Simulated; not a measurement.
Molecular dynamics, with input and output: AlH₅O (part 1 of 5)

The run: molecular dynamics of AlH₅O. Method and program: RKS PBE/cc-pVDZ.

It belongs to a series of runs on one base structure; here: dynamics from the highest image of the converged band. Figures and captions count atoms from 1; the log counts them from 0 in places.

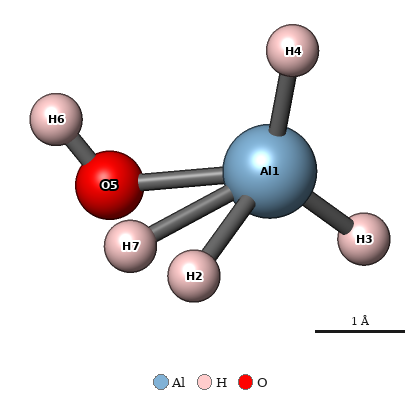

Figure 1. The input geometry (ball-and-stick view, seen on its broad side; atoms are numbered from 1 in the order of the input). Sticks mark near contacts.

### Summary

```json
{"quantity": "outcome", "value": "finished"}
{"quantity": "mean temperature over the second half", "value": "933 K"}
{"quantity": "trajectory", "value": "200 steps, 100 fs"}
{"quantity": "ensemble", "value": "nve"}
{"quantity": "temperature in the input", "value": "100.0 K"}
{"quantity": "time step", "value": "0.5 fs"}
{"quantity": "potential energy (last step)", "value": "−8718.8322 eV"}
{"quantity": "mean-field energy (last step)", "value": "−8718.8322 eV"}
{"quantity": "largest force (length of the vector) (last step)", "value": "1.740 eV/Å"}
{"quantity": "hardware", "value": "1 thread of Arm Neoverse V2, 24 GiB of memory available, shared host"}
{"quantity": "wall time", "value": "3.4 min"}
{"quantity": "peak memory", "value": "0.093 GiB"}
```

### Notes

So short a trajectory is not equilibrated.

### Input
```yaml
crystal:
  periodic: [false, false, false]
  atoms:
    - { symbol: Al, position_ang: [0.047826, -0.213723, -0.100013] }
    - { symbol: H, position_ang: [-0.02568, -0.093753, 1.707105] }
    - { symbol: H, position_ang: [1.443753, 0.35047, -0.632042] }
    - { symbol: H, position_ang: [-1.399772, 0.119427, -0.702883] }
    - { symbol: O, position_ang: [0.193158, -2.012423, 0.579303] }
    - { symbol: H, position_ang: [-0.614151, -2.56267, 0.513775] }
    - { symbol: H, position_ang: [0.026164, -1.112427, 1.488754] }
basis:
  gaussian: { orbitals: cc-pVDZ }
hamiltonian:
  xc: pbe
md:
  timestep: 0.5
  n_steps: 200
  ensemble: nve
  temperature: 100.0
  initial_velocities: maxwell_boltzmann
  seed: 9066
```

Command:
```bash
dft run input.yaml --threads 1 --pin off --max-ram 2048MiB --backend cpu --events-out ev --progress --plain --runs-dir out
```

### Output
```
Engine: dft, aarch64-unknown-linux-gnu
Functional definition: PBE
  parameter kappa = 0.804
  parameter beta = 0.06672455060314922
  exchange = pbe_x(kappa = kappa, mu = beta*pi^2/3)
  correlation = pbe_c(beta = beta)
678 factors; their error is unknown
mean field evaluation 1: about -8713.5114 eV, gradient 5.1e1 eV
mean field evaluation 2: about -8684.7802 eV, gradient 1.3e2 eV
mean field evaluation 4: about -8718.3498 eV, gradient 3.4e0 eV
mean field evaluation 8: about -8718.3925 eV, gradient 1.8e-2 eV
mean field evaluation 16: about -8718.3565 eV, gradient 4.7e-5 eV
mean field -8718.35648438 eV, -320.3936912867 hartree, gradient 4.7e-5 eV, S^2 0.000000; 0 other end points of the search recorded, 0 dependent functions left out
the calculation of the forces begins
reference -8718.35652506 eV, -320.3936927816 hartree; 13, 13 occupied and 44, 44 virtual orbitals, 678 factors
md step     0: t =     0.00 fs  T =   100.0 K  F+E_penalty+E_count = -8718.35648438 eV  E_kin = 0.064630 eV  conserved = -8718.29185438 eV  (23 SCF iters)
these checks for a lower state are left out or cut short: starts, cluster_reference, orbital_swaps, neighbouring_geometries, increment
678 factors; their error is unknown
mean field -8718.35553319 eV, -320.3936563312 hartree, gradient 7.2e-6 eV, S^2 0.000000; 0 other end points of the search recorded, 0 dependent functions left out
the calculation of the forces begins
reference -8718.35557392 eV, -320.3936578277 hartree; 13, 13 occupied and 44, 44 virtual orbitals, 678 factors
md step     1: t =     0.50 fs  T =    98.5 K  F+E_penalty+E_count = -8718.35553319 eV  E_kin = 0.063684 eV  conserved = -8718.29184925 eV  (27 SCF iters)
[... from here on the SCF iterations and repeated set-up lines of each step are left out, up to the last step ...]
md step     2: t =     1.00 fs  T =    94.1 K  F+E_penalty+E_count = -8718.35263402 eV  E_kin = 0.060805 eV  conserved = -8718.29182863 eV  (27 SCF iters)
md step     3: t =     1.50 fs  T =    87.2 K  F+E_penalty+E_count = -8718.34812076 eV  E_kin = 0.056325 eV  conserved = -8718.29179543 eV  (27 SCF iters)
md step     4: t =     2.00 fs  T =    78.6 K  F+E_penalty+E_count = -8718.34252734 eV  E_kin = 0.050774 eV  conserved = -8718.29175379 eV  (27 SCF iters)
md step     5: t =     2.50 fs  T =    69.3 K  F+E_penalty+E_count = -8718.33651737 eV  E_kin = 0.044808 eV  conserved = -8718.29170957 eV  (27 SCF iters)
md step     6: t =     3.00 fs  T =    60.5 K  F+E_penalty+E_count = -8718.33079455 eV  E_kin = 0.039126 eV  conserved = -8718.29166835 eV  (27 SCF iters)
md step     7: t =     3.50 fs  T =    53.2 K  F+E_penalty+E_count = -8718.32601313 eV  E_kin = 0.034378 eV  conserved = -8718.29163502 eV  (27 SCF iters)
md step     8: t =     4.00 fs  T =    48.1 K  F+E_penalty+E_count = -8718.32270104 eV  E_kin = 0.031088 eV  conserved = -8718.29161299 eV  (27 SCF iters)
md step     9: t =     4.50 fs  T =    45.8 K  F+E_penalty+E_count = -8718.32120665 eV  E_kin = 0.029603 eV  conserved = -8718.29160387 eV  (27 SCF iters)
md step    10: t =     5.00 fs  T =    46.5 K  F+E_penalty+E_count = -8718.32167370 eV  E_kin = 0.030066 eV  conserved = -8718.29160758 eV  (27 SCF iters)
md step    11: t =     5.50 fs  T =    50.2 K  F+E_penalty+E_count = -8718.32404290 eV  E_kin = 0.032420 eV  conserved = -8718.29162263 eV  (27 SCF iters)
md step    12: t =     6.00 fs  T =    56.4 K  F+E_penalty+E_count = -8718.32807499 eV  E_kin = 0.036428 eV  conserved = -8718.29164659 eV  (27 SCF iters)
md step    13: t =     6.50 fs  T =    64.5 K  F+E_penalty+E_count = -8718.33338934 eV  E_kin = 0.041713 eV  conserved = -8718.29167627 eV  (27 SCF iters)
md step    14: t =     7.00 fs  T =    74.0 K  F+E_penalty+E_count = -8718.33951430 eV  E_kin = 0.047806 eV  conserved = -8718.29170790 eV  (27 SCF iters)
md step    15: t =     7.50 fs  T =    83.9 K  F+E_penalty+E_count = -8718.34594734 eV  E_kin = 0.054210 eV  conserved = -8718.29173725 eV  (27 SCF iters)
md step    16: t =     8.00 fs  T =    93.6 K  F+E_penalty+E_count = -8718.35222279 eV  E_kin = 0.060463 eV  conserved = -8718.29175998 eV  (27 SCF iters)
md step    17: t =     8.50 fs  T =   102.4 K  F+E_penalty+E_count = -8718.35798130 eV  E_kin = 0.066209 eV  conserved = -8718.29177228 eV  (24 SCF iters)
md step    18: t =     9.00 fs  T =   110.3 K  F+E_penalty+E_count = -8718.36303046 eV  E_kin = 0.071259 eV  conserved = -8718.29177172 eV  (27 SCF iters)
md step    19: t =     9.50 fs  T =   117.0 K  F+E_penalty+E_count = -8718.36738421 eV  E_kin = 0.075626 eV  conserved = -8718.29175794 eV  (27 SCF iters)
md step    20: t =    10.00 fs  T =   123.1 K  F+E_penalty+E_count = -8718.37127023 eV  E_kin = 0.079538 eV  conserved = -8718.29173233 eV  (27 SCF iters)
md step    21: t =    10.50 fs  T =   129.1 K  F+E_penalty+E_count = -8718.37510458 eV  E_kin = 0.083406 eV  conserved = -8718.29169866 eV  (27 SCF iters)
md step    22: t =    11.00 fs  T =   135.8 K  F+E_penalty+E_count = -8718.37943543 eV  E_kin = 0.087774 eV  conserved = -8718.29166142 eV  (27 SCF iters)
md step    23: t =    11.50 fs  T =   144.3 K  F+E_penalty+E_count = -8718.38487079 eV  E_kin = 0.093246 eV  conserved = -8718.29162514 eV  (27 SCF iters)
md step    24: t =    12.00 fs  T =   155.4 K  F+E_penalty+E_count = -8718.39200348 eV  E_kin = 0.100409 eV  conserved = -8718.29159422 eV  (27 SCF iters)
md step    25: t =    12.50 fs  T =   169.8 K  F+E_penalty+E_count = -8718.40134458 eV  E_kin = 0.109773 eV  conserved = -8718.29157138 eV  (27 SCF iters)
md step    26: t =    13.00 fs  T =   188.3 K  F+E_penalty+E_count = -8718.41327744 eV  E_kin = 0.121719 eV  conserved = -8718.29155809 eV  (26 SCF iters)
md step    27: t =    13.50 fs  T =   211.2 K  F+E_penalty+E_count = -8718.42803315 eV  E_kin = 0.136479 eV  conserved = -8718.29155455 eV  (26 SCF iters)
md step    28: t =    14.00 fs  T =   238.5 K  F+E_penalty+E_count = -8718.44568667 eV  E_kin = 0.154127 eV  conserved = -8718.29156007 eV  (26 SCF iters)
md step    29: t =    14.50 fs  T =   270.1 K  F+E_penalty+E_count = -8718.46616747 eV  E_kin = 0.174594 eV  conserved = -8718.29157348 eV  (26 SCF iters)
md step    30: t =    15.00 fs  T =   305.9 K  F+E_penalty+E_count = -8718.48927769 eV  E_kin = 0.197684 eV  conserved = -8718.29159357 eV  (26 SCF iters)
md step    31: t =    15.50 fs  T =   345.2 K  F+E_penalty+E_count = -8718.51471218 eV  E_kin = 0.223093 eV  conserved = -8718.29161920 eV  (26 SCF iters)
md step    32: t =    16.00 fs  T =   387.5 K  F+E_penalty+E_count = -8718.54207894 eV  E_kin = 0.250430 eV  conserved = -8718.29164908 eV  (26 SCF iters)
md step    33: t =    16.50 fs  T =   432.1 K  F+E_penalty+E_count = -8718.57092151 eV  E_kin = 0.279240 eV  conserved = -8718.29168136 eV  (26 SCF iters)
md step    34: t =    17.00 fs  T =   478.2 K  F+E_penalty+E_count = -8718.60074669 eV  E_kin = 0.309032 eV  conserved = -8718.29171438 eV  (26 SCF iters)
md step    35: t =    17.50 fs  T =   525.0 K  F+E_penalty+E_count = -8718.63105464 eV  E_kin = 0.339308 eV  conserved = -8718.29174621 eV  (26 SCF iters)
md step    36: t =    18.00 fs  T =   571.9 K  F+E_penalty+E_count = -8718.66137015 eV  E_kin = 0.369595 eV  conserved = -8718.29177523 eV  (24 SCF iters)
md step    37: t =    18.50 fs  T =   618.1 K  F+E_penalty+E_count = -8718.69126952 eV  E_kin = 0.399470 eV  conserved = -8718.29179993 eV  (26 SCF iters)
md step    38: t =    19.00 fs  T =   663.1 K  F+E_penalty+E_count = -8718.72040328 eV  E_kin = 0.428584 eV  conserved = -8718.29181918 eV  (26 SCF iters)
md step    39: t =    19.50 fs  T =   706.6 K  F+E_penalty+E_count = -8718.74851556 eV  E_kin = 0.456684 eV  conserved = -8718.29183144 eV  (26 SCF iters)
md step    40: t =    20.00 fs  T =   748.3 K  F+E_penalty+E_count = -8718.77546345 eV  E_kin = 0.483628 eV  conserved = -8718.29183563 eV  (26 SCF iters)
md step    41: t =    20.50 fs  T =   788.2 K  F+E_penalty+E_count = -8718.80122880 eV  E_kin = 0.509397 eV  conserved = -8718.29183205 eV  (26 SCF iters)
md step    42: t =    21.00 fs  T =   826.4 K  F+E_penalty+E_count = -8718.82590743 eV  E_kin = 0.534084 eV  conserved = -8718.29182354 eV  (27 SCF iters)
md step    43: t =    21.50 fs  T =   863.1 K  F+E_penalty+E_count = -8718.84965893 eV  E_kin = 0.557843 eV  conserved = -8718.29181587 eV  (26 SCF iters)
md step    44: t =    22.00 fs  T =   898.7 K  F+E_penalty+E_count = -8718.87261549 eV  E_kin = 0.580800 eV  conserved = -8718.29181574 eV  (26 SCF iters)
md step    45: t =    22.50 fs  T =   932.9 K  F+E_penalty+E_count = -8718.89477855 eV  E_kin = 0.602951 eV  conserved = -8718.29182774 eV  (25 SCF iters)
md step    46: t =    23.00 fs  T =   965.7 K  F+E_penalty+E_count = -8718.91595253 eV  E_kin = 0.624101 eV  conserved = -8718.29185147 eV  (25 SCF iters)
md step    47: t =    23.50 fs  T =   996.2 K  F+E_penalty+E_count = -8718.93575628 eV  E_kin = 0.643875 eV  conserved = -8718.29188108 eV  (26 SCF iters)
md step    48: t =    24.00 fs  T =  1024.0 K  F+E_penalty+E_count = -8718.95371307 eV  E_kin = 0.661804 eV  conserved = -8718.29190888 eV  (26 SCF iters)
md step    49: t =    24.50 fs  T =  1048.2 K  F+E_penalty+E_count = -8718.96937189 eV  E_kin = 0.677443 eV  conserved = -8718.29192899 eV  (26 SCF iters)
md step    50: t =    25.00 fs  T =  1068.3 K  F+E_penalty+E_count = -8718.98240065 eV  E_kin = 0.690461 eV  conserved = -8718.29193955 eV  (26 SCF iters)
md step    51: t =    25.50 fs  T =  1084.1 K  F+E_penalty+E_count = -8718.99261541 eV  E_kin = 0.700672 eV  conserved = -8718.29194294 eV  (26 SCF iters)
md step    52: t =    26.00 fs  T =  1095.5 K  F+E_penalty+E_count = -8718.99994866 eV  E_kin = 0.708006 eV  conserved = -8718.29194270 eV  (26 SCF iters)
md step    53: t =    26.50 fs  T =  1102.4 K  F+E_penalty+E_count = -8719.00439516 eV  E_kin = 0.712454 eV  conserved = -8718.29194113 eV  (26 SCF iters)
md step    54: t =    27.00 fs  T =  1104.8 K  F+E_penalty+E_count = -8719.00597551 eV  E_kin = 0.714038 eV  conserved = -8718.29193758 eV  (26 SCF iters)
md step    55: t =    27.50 fs  T =  1102.9 K  F+E_penalty+E_count = -8719.00474550 eV  E_kin = 0.712817 eV  conserved = -8718.29192855 eV  (24 SCF iters)
md step    56: t =    28.00 fs  T =  1096.9 K  F+E_penalty+E_count = -8719.00085070 eV  E_kin = 0.708941 eV  conserved = -8718.29190946 eV  (25 SCF iters)
md step    57: t =    28.50 fs  T =  1087.3 K  F+E_penalty+E_count = -8718.99459704 eV  E_kin = 0.702720 eV  conserved = -8718.29187739 eV  (25 SCF iters)
md step    58: t =    29.00 fs  T =  1074.8 K  F+E_penalty+E_count = -8718.98648969 eV  E_kin = 0.694655 eV  conserved = -8718.29183505 eV  (25 SCF iters)
md step    59: t =    29.50 fs  T =  1060.5 K  F+E_penalty+E_count = -8718.97719169 eV  E_kin = 0.685401 eV  conserved = -8718.29179023 eV  (25 SCF iters)
md step    60: t =    30.00 fs  T =  1045.4 K  F+E_penalty+E_count = -8718.96739960 eV  E_kin = 0.675646 eV  conserved = -8718.29175331 eV  (25 SCF iters)
md step    61: t =    30.50 fs  T =  1030.4 K  F+E_penalty+E_count = -8718.95768424 eV  E_kin = 0.665953 eV  conserved = -8718.29173109 eV  (25 SCF iters)
md step    62: t =    31.00 fs  T =  1016.0 K  F+E_penalty+E_count = -8718.94838658 eV  E_kin = 0.656664 eV  conserved = -8718.29172285 eV  (25 SCF iters)
md step    63: t =    31.50 fs  T =  1002.5 K  F+E_penalty+E_count = -8718.93963089 eV  E_kin = 0.647910 eV  conserved = -8718.29172079 eV  (25 SCF iters)
md step    64: t =    32.00 fs  T =   989.8 K  F+E_penalty+E_count = -8718.93144291 eV  E_kin = 0.639727 eV  conserved = -8718.29171599 eV  (25 SCF iters)
md step    65: t =    32.50 fs  T =   978.2 K  F+E_penalty+E_count = -8718.92388705 eV  E_kin = 0.632183 eV  conserved = -8718.29170419 eV  (25 SCF iters)
md step    66: t =    33.00 fs  T =   967.7 K  F+E_penalty+E_count = -8718.91713071 eV  E_kin = 0.625442 eV  conserved = -8718.29168889 eV  (25 SCF iters)
md step    67: t =    33.50 fs  T =   958.9 K  F+E_penalty+E_count = -8718.91139591 eV  E_kin = 0.619718 eV  conserved = -8718.29167789 eV  (25 SCF iters)
md step    68: t =    34.00 fs  T =   951.8 K  F+E_penalty+E_count = -8718.90683801 eV  E_kin = 0.615159 eV  conserved = -8718.29167887 eV  (25 SCF iters)
md step    69: t =    34.50 fs  T =   946.5 K  F+E_penalty+E_count = -8718.90342786 eV  E_kin = 0.611733 eV  conserved = -8718.29169462 eV  (25 SCF iters)
md step    70: t =    35.00 fs  T =   942.6 K  F+E_penalty+E_count = -8718.90091101 eV  E_kin = 0.609191 eV  conserved = -8718.29172041 eV  (25 SCF iters)
md step    71: t =    35.50 fs  T =   939.4 K  F+E_penalty+E_count = -8718.89887802 eV  E_kin = 0.607132 eV  conserved = -8718.29174635 eV  (25 SCF iters)
md step    72: t =    36.00 fs  T =   936.3 K  F+E_penalty+E_count = -8718.89692085 eV  E_kin = 0.605160 eV  conserved = -8718.29176107 eV  (24 SCF iters)
md step    73: t =    36.50 fs  T =   933.1 K  F+E_penalty+E_count = -8718.89480904 eV  E_kin = 0.603052 eV  conserved = -8718.29175719 eV  (24 SCF iters)
md step    74: t =    37.00 fs  T =   929.7 K  F+E_penalty+E_count = -8718.89259941 eV  E_kin = 0.600863 eV  conserved = -8718.29173631 eV  (24 SCF iters)
md step    75: t =    37.50 fs  T =   926.7 K  F+E_penalty+E_count = -8718.89061485 eV  E_kin = 0.598907 eV  conserved = -8718.29170751 eV  (24 SCF iters)
md step    76: t =    38.00 fs  T =   924.7 K  F+E_penalty+E_count = -8718.88930171 eV  E_kin = 0.597619 eV  conserved = -8718.29168297 eV  (24 SCF iters)
md step    77: t =    38.50 fs  T =   924.3 K  F+E_penalty+E_count = -8718.88904408 eV  E_kin = 0.597374 eV  conserved = -8718.29167042 eV  (24 SCF iters)
md step    78: t =    39.00 fs  T =   925.8 K  F+E_penalty+E_count = -8718.89004501 eV  E_kin = 0.598376 eV  conserved = -8718.29166929 eV  (24 SCF iters)
md step    79: t =    39.50 fs  T =   929.4 K  F+E_penalty+E_count = -8718.89233330 eV  E_kin = 0.600660 eV  conserved = -8718.29167287 eV  (24 SCF iters)
md step    80: t =    40.00 fs  T =   934.8 K  F+E_penalty+E_count = -8718.89586276 eV  E_kin = 0.604188 eV  conserved = -8718.29167470 eV  (25 SCF iters)
md step    81: t =    40.50 fs  T =   942.2 K  F+E_penalty+E_count = -8718.90060980 eV  E_kin = 0.608936 eV  conserved = -8718.29167372 eV  (25 SCF iters)
md step    82: t =    41.00 fs  T =   951.4 K  F+E_penalty+E_count = -8718.90658955 eV  E_kin = 0.614915 eV  conserved = -8718.29167502 eV  (24 SCF iters)
md step    83: t =    41.50 fs  T =   962.5 K  F+E_penalty+E_count = -8718.91377683 eV  E_kin = 0.622090 eV  conserved = -8718.29168652 eV  (24 SCF iters)
md step    84: t =    42.00 fs  T =   975.2 K  F+E_penalty+E_count = -8718.92198336 eV  E_kin = 0.630270 eV  conserved = -8718.29171383 eV  (24 SCF iters)
md step    85: t =    42.50 fs  T =   988.7 K  F+E_penalty+E_count = -8718.93077010 eV  E_kin = 0.639014 eV  conserved = -8718.29175637 eV  (24 SCF iters)
md step    86: t =    43.00 fs  T =  1002.1 K  F+E_penalty+E_count = -8718.93945646 eV  E_kin = 0.647650 eV  conserved = -8718.29180629 eV  (24 SCF iters)
md step    87: t =    43.50 fs  T =  1014.1 K  F+E_penalty+E_count = -8718.94724303 eV  E_kin = 0.655392 eV  conserved = -8718.29185102 eV  (24 SCF iters)
md step    88: t =    44.00 fs  T =  1023.6 K  F+E_penalty+E_count = -8718.95340842 eV  E_kin = 0.661530 eV  conserved = -8718.29187842 eV  (24 SCF iters)
md step    89: t =    44.50 fs  T =  1029.9 K  F+E_penalty+E_count = -8718.95749866 eV  E_kin = 0.665616 eV  conserved = -8718.29188269 eV  (24 SCF iters)
md step    90: t =    45.00 fs  T =  1032.9 K  F+E_penalty+E_count = -8718.95941908 eV  E_kin = 0.667552 eV  conserved = -8718.29186738 eV  (24 SCF iters)
md step    91: t =    45.50 fs  T =  1032.9 K  F+E_penalty+E_count = -8718.95938280 eV  E_kin = 0.667540 eV  conserved = -8718.29184305 eV  (25 SCF iters)
md step    92: t =    46.00 fs  T =  1030.4 K  F+E_penalty+E_count = -8718.95775015 eV  E_kin = 0.665929 eV  conserved = -8718.29182104 eV  (25 SCF iters)
md step    93: t =    46.50 fs  T =  1025.9 K  F+E_penalty+E_count = -8718.95485870 eV  E_kin = 0.663052 eV  conserved = -8718.29180621 eV  (25 SCF iters)
md step    94: t =    47.00 fs  T =  1019.9 K  F+E_penalty+E_count = -8718.95094711 eV  E_kin = 0.659152 eV  conserved = -8718.29179534 eV  (24 SCF iters)
md step    95: t =    47.50 fs  T =  1012.6 K  F+E_penalty+E_count = -8718.94619986 eV  E_kin = 0.654418 eV  conserved = -8718.29178155 eV  (25 SCF iters)
md step    96: t =    48.00 fs  T =  1004.3 K  F+E_penalty+E_count = -8718.94085212 eV  E_kin = 0.649092 eV  conserved = -8718.29175973 eV  (25 SCF iters)
md step    97: t =    48.50 fs  T =   995.7 K  F+E_penalty+E_count = -8718.93526270 eV  E_kin = 0.643532 eV  conserved = -8718.29173106 eV  (24 SCF iters)
md step    98: t =    49.00 fs  T =   987.5 K  F+E_penalty+E_count = -8718.92989416 eV  E_kin = 0.638192 eV  conserved = -8718.29170194 eV  (25 SCF iters)
md step    99: t =    49.50 fs  T =   980.2 K  F+E_penalty+E_count = -8718.92521022 eV  E_kin = 0.633529 eV  conserved = -8718.29168073 eV  (24 SCF iters)
md step   100: t =    50.00 fs  T =   974.6 K  F+E_penalty+E_count = -8718.92154484 eV  E_kin = 0.629872 eV  conserved = -8718.29167330 eV  (24 SCF iters)
md step   101: t =    50.50 fs  T =   970.6 K  F+E_penalty+E_count = -8718.91900939 eV  E_kin = 0.627329 eV  conserved = -8718.29168048 eV  (24 SCF iters)
md step   102: t =    51.00 fs  T =   968.3 K  F+E_penalty+E_count = -8718.91748041 eV  E_kin = 0.625783 eV  conserved = -8718.29169767 eV  (24 SCF iters)
md step   103: t =    51.50 fs  T =   967.0 K  F+E_penalty+E_count = -8718.91667264 eV  E_kin = 0.624956 eV  conserved = -8718.29171706 eV  (24 SCF iters)
md step   104: t =    52.00 fs  T =   966.3 K  F+E_penalty+E_count = -8718.91626157 eV  E_kin = 0.624530 eV  conserved = -8718.29173190 eV  (24 SCF iters)
md step   105: t =    52.50 fs  T =   965.9 K  F+E_penalty+E_count = -8718.91599072 eV  E_kin = 0.624250 eV  conserved = -8718.29174034 eV  (24 SCF iters)
md step   106: t =    53.00 fs  T =   965.4 K  F+E_penalty+E_count = -8718.91570476 eV  E_kin = 0.623959 eV  conserved = -8718.29174611 eV  (24 SCF iters)
md step   107: t =    53.50 fs  T =   964.8 K  F+E_penalty+E_count = -8718.91529587 eV  E_kin = 0.623541 eV  conserved = -8718.29175496 eV  (24 SCF iters)
md step   108: t =    54.00 fs  T =   963.7 K  F+E_penalty+E_count = -8718.91461682 eV  E_kin = 0.622847 eV  conserved = -8718.29176964 eV  (24 SCF iters)
md step   109: t =    54.50 fs  T =   961.9 K  F+E_penalty+E_count = -8718.91344376 eV  E_kin = 0.621658 eV  conserved = -8718.29178583 eV  (24 SCF iters)
```
